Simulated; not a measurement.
## Geometry relaxation, with input and output: HfHClF₄

HfHClF₄, computed with RKS PBE-D4/def2-SVP.

The input holds or restrains some coordinates. It belongs to a series of runs on one base structure; here: pulled along the bonds that form and break, towards end A. Figures and captions count atoms from 1; the log counts them from 0 in places.

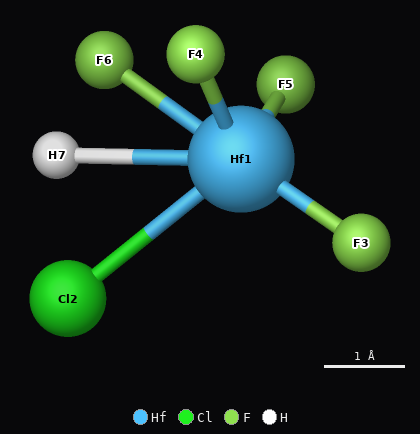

Fig. 1: The starting structure (ball-and-stick view, seen at a tilt; atoms are numbered from 1 in the order of the input). Sticks mark near contacts. Bond lengths as drawn: Cl–Hf 2.87 Å, F–Hf 1.98 to 2.28 Å and H–Hf 2.49 Å.

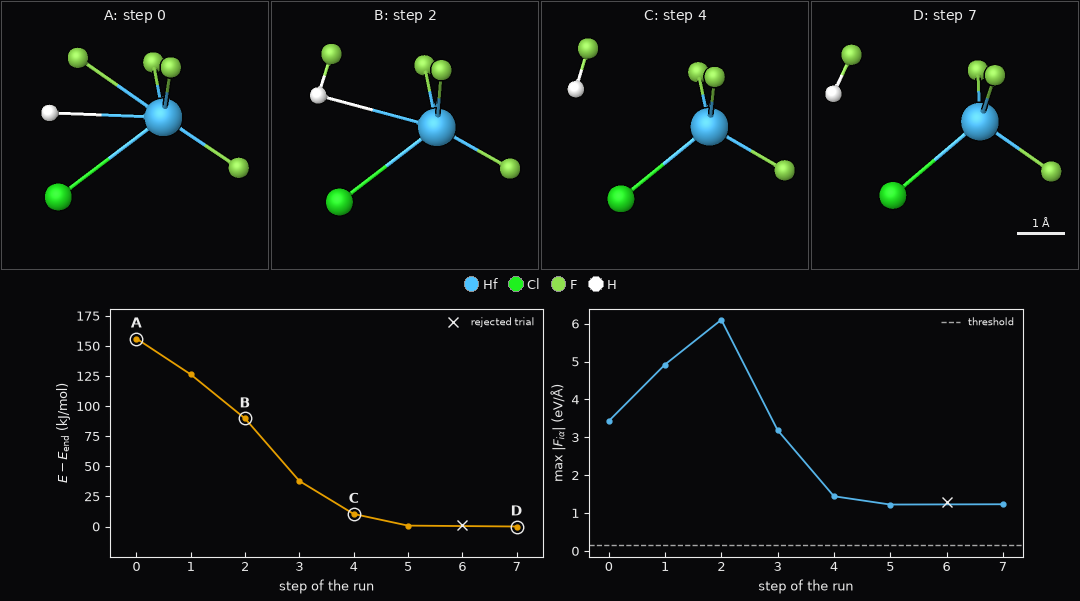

Fig. 2: Frames of the restrained relaxation (ball-and-stick view, seen at a tilt) above the curves, on which the letters mark them (the first geometry is step 0 here and step 1 in the log).

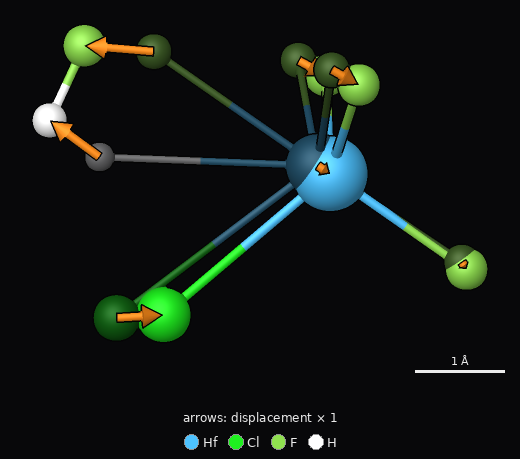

Fig. 3: Start (faint) and end (solid) with the displacements as orange arrows, at true length (ball-and-stick view, seen at a tilt). The two geometries are laid on each other by the best rigid fit. F6 moves most after the best rigid fit: 0.80 Å. Largest moves by element: F 0.80 Å, H 0.71 Å, Cl 0.54 Å, Hf 0.17 Å. Distances before and after: Hf1–F6 2.280 → 3.166 Å, Hf1–H7 2.495 → 3.263 Å, F6–H7 1.346 → 0.934 Å, Hf1–Cl2 2.870 → 2.484 Å. New bonds form: F6–H7 (1.35 → 0.93 Å). Bonds break: Hf1–F6 (2.28 → 3.17 Å). Among the angles that change: Cl2–Hf1–F4 109.5° → 114.5°, F3–Hf1–F4 109.5° → 104.9°, Cl2–Hf1–F3 109.4° → 105.1°. The energy falls by 156.1 kJ/mol in 7 geometry steps. The largest force component goes from 3.4 to 1.2 eV/Å. The line search rejected the trial step at point 6 (counted from 0) and went back. (Atoms are counted from 1 in the order of the input.)

These pictures come from the run below.

## The input
```yaml
crystal:
  periodic: [false, false, false]
  atoms:
    - { symbol: Hf, position_ang: [0.0, 0.0, 0.0] }
    - { symbol: Cl, position_ang: [0.0, 0.0, 2.87] }
    - { symbol: F, position_ang: [1.8671, 0.0, -0.6593] }
    - { symbol: F, position_ang: [-0.9326, 1.6157, -0.6593] }
    - { symbol: F, position_ang: [-0.9326, -1.6157, -0.6593] }
    - { symbol: F, position_ang: [-2.1637, 0.0, 0.7189] }
    - { symbol: H, position_ang: [-1.5793, 0.0, 1.9315] }
basis:
  gaussian: { orbitals: def2-SVP }
hamiltonian:
  xc: pbe
  dispersion: d4
relax:
  f_tol: 0.15
  max_steps: 25
  restrain:
    - { distance: [0, 5], at: 3.18, k: 30.0 }
    - { distance: [6, 1], at: 2.57, k: 30.0 }
    - { distance: [0, 1], at: 2.52, k: 30.0 }
    - { distance: [6, 5], at: 0.92, k: 30.0 }
```

Launch command:
```bash
dft run input.yaml --threads 2 --pin off --max-ram 3072MiB --backend cpu --events-out ev --progress --plain --runs-dir out
```

## The program's output
```
The last accepted step is kept in [file] (removed where the run ends without a failure and the disk answers)
Engine: dft, x86_64-unknown-linux-gnu
Functional definition: PBE
  parameter kappa = 0.804
  parameter beta = 0.06672455060314922
  exchange = pbe_x(kappa = kappa, mu = beta*pi^2/3)
  correlation = pbe_c(beta = beta)
1159 factors; their error is unknown
mean field evaluation 1: about -24685.1332 eV, gradient 7.1e1 eV
mean field evaluation 2: about -24455.8060 eV, gradient 3.6e2 eV
mean field evaluation 4: about -24691.7122 eV, gradient 3.5e1 eV
mean field evaluation 8: about -24693.7813 eV, gradient 3.1e-1 eV
mean field evaluation 16: about -24693.6855 eV, gradient 2.8e-3 eV
mean field -24693.68551832 eV, -907.4762048171 hartree, gradient 4.6e-5 eV, S^2 0.000000; 0 other end points of the search recorded, 0 dependent functions left out
the calculation of the forces begins
reference -24693.68559198 eV, -907.4762075240 hartree; 33, 33 occupied and 78, 78 virtual orbitals, 1159 factors
relax step   1: F+E_penalty+E_count = -24693.81957195 eV  Δ(F+E_penalty+E_count) = +0.000e0 eV  max|allowed force component| = 3.429e0 eV/Å  E_restraint = 24.76746109 eV  max|allowed force component, restraints' pulls added| = 2.488e1 eV/Å  Δτ_max = 0.0000 Å  (32 SCF iters, accepted)
  distance Hf 0 - F 5 = 2.2800 Å
  distance H 6 - Cl 1 = 1.8371 Å
  distance Hf 0 - Cl 1 = 2.8700 Å
  distance H 6 - F 5 = 1.3461 Å
these checks for a lower state are left out or cut short: starts, cluster_reference, orbital_swaps, neighbouring_geometries, increment
1159 factors; their error is unknown
mean field -24693.99663233 eV, -907.4876380459 hartree, gradient 7.3e-6 eV, S^2 0.000000; 0 other end points of the search recorded, 0 dependent functions left out
the calculation of the forces begins
reference -24693.99670621 eV, -907.4876407612 hartree; 33, 33 occupied and 78, 78 virtual orbitals, 1159 factors
relax step   2: F+E_penalty+E_count = -24694.12809940 eV  Δ(F+E_penalty+E_count) = -3.085e-1 eV  max|allowed force component| = 4.921e0 eV/Å  E_restraint = 10.69762991 eV  max|allowed force component, restraints' pulls added| = 1.749e1 eV/Å  Δτ_max = 0.1942 Å  (37 SCF iters, accepted)
  distance Hf 0 - F 5 = 2.5658 Å
  distance H 6 - Cl 1 = 2.1037 Å
  distance Hf 0 - Cl 1 = 2.7898 Å
  distance H 6 - F 5 = 1.1339 Å
these checks for a lower state are left out or cut short: starts, cluster_reference, orbital_swaps, neighbouring_geometries, increment
1159 factors; their error is unknown
mean field evaluation 32: about -24694.4561 eV, gradient 1.4e0 eV
mean field -24694.37654063 eV, -907.5015994187 hartree, gradient 7.9e-6 eV, S^2 0.000000; 0 other end points of the search recorded, 0 dependent functions left out
the calculation of the forces begins
reference -24694.37661466 eV, -907.5016021391 hartree; 33, 33 occupied and 78, 78 virtual orbitals, 1159 factors
relax step   3: F+E_penalty+E_count = -24694.50764071 eV  Δ(F+E_penalty+E_count) = -3.795e-1 eV  max|allowed force component| = 6.101e0 eV/Å  E_restraint = 3.08392693 eV  max|allowed force component, restraints' pulls added| = 9.650e0 eV/Å  Δτ_max = 0.1946 Å  (38 SCF iters, accepted)
  distance Hf 0 - F 5 = 2.8070 Å
  distance H 6 - Cl 1 = 2.3632 Å
  distance Hf 0 - Cl 1 = 2.6719 Å
  distance H 6 - F 5 = 0.9452 Å
these checks for a lower state are left out or cut short: starts, cluster_reference, orbital_swaps, neighbouring_geometries, increment
1159 factors; their error is unknown
mean field -24694.91335030 eV, -907.5213268101 hartree, gradient 7.3e-6 eV, S^2 0.000000; 0 other end points of the search recorded, 0 dependent functions left out
the calculation of the forces begins
reference -24694.91342426 eV, -907.5213295279 hartree; 33, 33 occupied and 78, 78 virtual orbitals, 1159 factors
relax step   4: F+E_penalty+E_count = -24695.04559802 eV  Δ(F+E_penalty+E_count) = -5.380e-1 eV  max|allowed force component| = 3.188e0 eV/Å  E_restraint = 0.42606261 eV  max|allowed force component, restraints' pulls added| = 5.387e0 eV/Å  Δτ_max = 0.1949 Å  (38 SCF iters, accepted)
  distance Hf 0 - F 5 = 3.0231 Å
  distance H 6 - Cl 1 = 2.5138 Å
  distance Hf 0 - Cl 1 = 2.5432 Å
  distance H 6 - F 5 = 0.9098 Å
these checks for a lower state are left out or cut short: starts, cluster_reference, orbital_swaps, neighbouring_geometries, increment
1159 factors; their error is unknown
mean field -24695.19672475 eV, -907.5317406290 hartree, gradient 8.6e-6 eV, S^2 0.000000; 0 other end points of the search recorded, 0 dependent functions left out
the calculation of the forces begins
reference -24695.19679858 eV, -907.5317433423 hartree; 33, 33 occupied and 78, 78 virtual orbitals, 1159 factors
relax step   5: F+E_penalty+E_count = -24695.32947328 eV  Δ(F+E_penalty+E_count) = -2.839e-1 eV  max|allowed force component| = 1.444e0 eV/Å  E_restraint = 0.02843962 eV  max|allowed force component, restraints' pulls added| = 8.776e-1 eV/Å  Δτ_max = 0.1947 Å  (36 SCF iters, accepted)
  distance Hf 0 - F 5 = 3.1587 Å
  distance H 6 - Cl 1 = 2.5810 Å
  distance Hf 0 - Cl 1 = 2.4840 Å
  distance H 6 - F 5 = 0.9251 Å
these checks for a lower state are left out or cut short: starts, cluster_reference, orbital_swaps, neighbouring_geometries, increment
1159 factors; their error is unknown
mean field evaluation 64: about -24695.2990 eV, gradient 8.3e-6 eV
mean field -24695.29895688 eV, -907.5354975905 hartree, gradient 8.3e-6 eV, S^2 0.000000; 0 other end points of the search recorded, 0 dependent functions left out
the calculation of the forces begins
reference -24695.29903110 eV, -907.5355003180 hartree; 33, 33 occupied and 78, 78 virtual orbitals, 1159 factors
relax step   6: F+E_penalty+E_count = -24695.42992056 eV  Δ(F+E_penalty+E_count) = -1.004e-1 eV  max|allowed force component| = 1.226e0 eV/Å  E_restraint = 0.02899290 eV  max|allowed force component, restraints' pulls added| = 3.334e-1 eV/Å  Δτ_max = 0.1868 Å  (35 SCF iters, accepted)
  distance Hf 0 - F 5 = 3.1624 Å
  distance H 6 - Cl 1 = 2.5604 Å
  distance Hf 0 - Cl 1 = 2.4821 Å
  distance H 6 - F 5 = 0.9296 Å
these checks for a lower state are left out or cut short: starts, cluster_reference, orbital_swaps, neighbouring_geometries, increment
1159 factors; their error is unknown
mean field -24695.29528374 eV, -907.5353626050 hartree, gradient 8.0e-6 eV, S^2 0.000000; 0 other end points of the search recorded, 0 dependent functions left out
the calculation of the forces begins
reference -24695.29535763 eV, -907.5353653206 hartree; 33, 33 occupied and 78, 78 virtual orbitals, 1159 factors
relax step   7: F+E_penalty+E_count = -24695.42529642 eV  Δ(F+E_penalty+E_count) = +4.624e-3 eV  max|allowed force component| = 1.287e0 eV/Å  E_restraint = 0.03825643 eV  max|allowed force component, restraints' pulls added| = 9.205e-1 eV/Å  Δτ_max = 0.1800 Å  (36 SCF iters, rejected (line search))
  distance Hf 0 - F 5 = 3.1811 Å
  distance H 6 - Cl 1 = 2.5916 Å
  distance Hf 0 - Cl 1 = 2.4820 Å
  distance H 6 - F 5 = 0.9452 Å
these checks for a lower state are left out or cut short: starts, cluster_reference, orbital_swaps, neighbouring_geometries, increment
1159 factors; their error is unknown
mean field -24695.30762257 eV, -907.5358160487 hartree, gradient 8.5e-6 eV, S^2 0.000000; 0 other end points of the search recorded, 0 dependent functions left out
the calculation of the forces begins
reference -24695.30769686 eV, -907.5358187789 hartree; 33, 33 occupied and 78, 78 virtual orbitals, 1159 factors
relax step   8: F+E_penalty+E_count = -24695.43764163 eV  Δ(F+E_penalty+E_count) = -7.721e-3 eV  max|allowed force component| = 1.233e0 eV/Å  E_restraint = 0.02521437 eV  max|allowed force component, restraints' pulls added| = 1.125e-1 eV/Å  Δτ_max = 0.0900 Å  (35 SCF iters, accepted)
  distance Hf 0 - F 5 = 3.1664 Å
  distance H 6 - Cl 1 = 2.5669 Å
  distance Hf 0 - Cl 1 = 2.4840 Å
  distance H 6 - F 5 = 0.9337 Å
1159 factors; their error is unknown
mean field evaluation 96: about -24695.4064 eV, gradient 1.0e-1 eV
mean field -24695.30762257 eV, -907.5358160487 hartree, gradient 8.4e-6 eV, S^2 0.000000; 1 other end points of the search recorded, 0 dependent functions left out
the calculation of the forces begins
reference -24695.30769686 eV, -907.5358187789 hartree; 33, 33 occupied and 78, 78 virtual orbitals, 1159 factors
Total energy: -24695.43771592 eV, -907.5405968911 hartree
Atom 0 at     0.172139    -0.000039    -0.042318 Å, force    -0.225537     0.000494     1.233292 eV/Å
Atom 1 at     0.250392     0.000111     2.440404 Å, force    -0.171396    -0.000230    -1.087177 eV/Å
Atom 2 at     1.991224    -0.000021    -0.595460 Å, force    -0.036511    -0.000030    -0.014403 eV/Å
Atom 3 at    -0.574077     1.577509    -0.808127 Å, force    -0.015415     0.004204     0.001789 eV/Å
Atom 4 at    -0.574100    -1.577526    -0.808233 Å, force    -0.015525    -0.004420     0.001878 eV/Å
Atom 5 at    -2.713473     0.000076     1.261245 Å, force     0.195142    -0.000038    -0.543584 eV/Å
Atom 6 at    -2.293204    -0.000110     2.094989 Å, force     0.269241     0.000019     0.408206 eV/Å
Dipole moment:    -0.025224    -0.000141     0.195934 e Å
```

## Trajectory as extended XYZ (Å, eV, eV/Å), 8 frames, from step=1 to step=8
```
7
Properties=species:S:1:pos:R:3:forces:R:3 step=1 energy=-24693.81957
Hf    0.0000    0.0000    0.0000   -2.5924   0.0000  -0.0047
Cl    0.0000    0.0000    2.8700   -1.0676   0.0000  -2.4762
F     1.8671    0.0000   -0.6593   -1.4696   0.0000   0.5513
F    -0.9326    1.6157   -0.6593    1.7945  -1.2267   0.1140
F    -0.9326   -1.6157   -0.6593    1.7945   1.2267   0.1140
F    -2.1637    0.0000    0.7189    1.9699   0.0000   3.4290
H    -1.5793    0.0000    1.9315   -0.4293   0.0000  -1.7274
7
Properties=species:S:1:pos:R:3:forces:R:3 step=2 energy=-24694.12810
Hf    0.1210    0.0000    0.0332   -4.9211   0.0000   0.6330
Cl    0.1180    0.0000    2.8230   -0.4268   0.0000  -2.6072
F     1.8736    0.0000   -0.6606    0.4445   0.0000  -0.1810
F    -0.9064    1.5935   -0.6534    2.0162  -1.7798   0.5985
F    -0.9064   -1.5935   -0.6534    2.0162   1.7798   0.5985
F    -2.3141    0.0000    0.8418    2.7704   0.0000   3.5696
H    -1.7268    0.0000    1.8118   -1.8995   0.0000  -2.6113
7
Properties=species:S:1:pos:R:3:forces:R:3 step=3 energy=-24694.50764
Hf    0.2168    0.0000    0.0697   -6.1014   0.0000   0.9604
Cl    0.2324    0.0000    2.7416   -0.1272   0.0000  -2.4454
F     1.8999    0.0000   -0.6714    1.8207   0.0000  -0.7769
F    -0.8710    1.5594   -0.6379    2.0327  -1.8445   0.8339
F    -0.8710   -1.5594   -0.6379    2.0327   1.8445   0.8339
F    -2.4474    0.0000    0.9536    0.5330   0.0000  -0.0142
H    -1.9009    0.0000    1.7248   -0.1905   0.0000   0.6083
7
Properties=species:S:1:pos:R:3:forces:R:3 step=4 energy=-24695.04560
Hf    0.2426    0.0000    0.0771   -3.1880   0.0000   0.7751
Cl    0.3158    0.0000    2.6193   -0.1908   0.0000  -1.7605
F     1.9521    0.0000   -0.6906    0.8202   0.0000  -0.3452
F    -0.7967    1.5071   -0.6093    1.1453  -0.8526   0.4637
F    -0.7967   -1.5071   -0.6093    1.1453   0.8526   0.4637
F    -2.6256    0.0000    1.0326   -0.7232   0.0000  -1.4394
H    -2.0327    0.0000    1.7227    0.9911   0.0000   1.8427
7
Properties=species:S:1:pos:R:3:forces:R:3 step=5 energy=-24695.32947
Hf    0.2454    0.0000    0.0225   -0.5732   0.0000   1.4444
Cl    0.3150    0.0000    2.5055   -0.1650   0.0000  -1.1900
F     1.9982    0.0000   -0.7111    0.2036   0.0000  -0.1015
F    -0.6974    1.5142   -0.6115    0.0873   0.3242  -0.1598
F    -0.6974   -1.5142   -0.6115    0.0873  -0.3242  -0.1598
F    -2.7239    0.0000    1.0998   -0.0754   0.0000  -0.7510
H    -2.1810    0.0000    1.8488    0.4354   0.0000   0.9176
7
Properties=species:S:1:pos:R:3:forces:R:3 step=6 energy=-24695.42992
Hf    0.2023    0.0000   -0.0238   -0.2552  -0.0001   1.2257
Cl    0.2588    0.0000    2.4576   -0.1336   0.0000  -1.1131
F     2.0038    0.0000   -0.6532   -0.1357   0.0000   0.0405
F    -0.6150    1.5678   -0.7286    0.0404   0.0461  -0.0521
F    -0.6150   -1.5678   -0.7286    0.0404  -0.0461  -0.0522
F    -2.7126   -0.0001    1.2026    0.0971   0.0000  -0.6841
H    -2.2633    0.0001    2.0164    0.3465   0.0000   0.6353
7
Properties=species:S:1:pos:R:3:forces:R:3 step=7 energy=-24695.42530 accepted=F
Hf    0.2031    0.0000   -0.0643   -0.3879   0.0000   1.2869
Cl    0.2089    0.0000    2.4177    0.0110   0.0000  -1.0741
F     2.0202    0.0000   -0.6327   -0.0593   0.0000   0.0194
F    -0.5594    1.5853   -0.8049    0.0256  -0.0761  -0.0033
F    -0.5593   -1.5853   -0.8049    0.0256   0.0761  -0.0033
F    -2.6846    0.0000    1.2701    0.3144   0.0000   0.0462
H    -2.3700    0.0000    2.1614    0.0707   0.0000  -0.2717
7
Properties=species:S:1:pos:R:3:forces:R:3 step=8 energy=-24695.43764
Hf    0.1721    0.0000   -0.0423   -0.2255   0.0005   1.2333
Cl    0.2504    0.0001    2.4404   -0.1714  -0.0002  -1.0872
F     1.9912    0.0000   -0.5955   -0.0365   0.0000  -0.0144
F    -0.5741    1.5775   -0.8081   -0.0154   0.0042   0.0018
F    -0.5741   -1.5775   -0.8082   -0.0155  -0.0044   0.0019
F    -2.7135    0.0001    1.2612    0.1951   0.0000  -0.5436
H    -2.2932   -0.0001    2.0950    0.2692   0.0000   0.4082
```

## Summary

- outcome: converged under the restraints of the input
- total energy: −24695.4377 eV
- mean-field energy: −24695.3077 eV
- largest force (length of the vector) at the end, held atoms and coordinates included: 1.254 eV/Å
- hardware: 2 threads of AMD EPYC (Zen 3), 32 GiB of memory available, shared host
- wall time: 22 s (CPU time 42 s)
- peak memory: 0.24 GiB
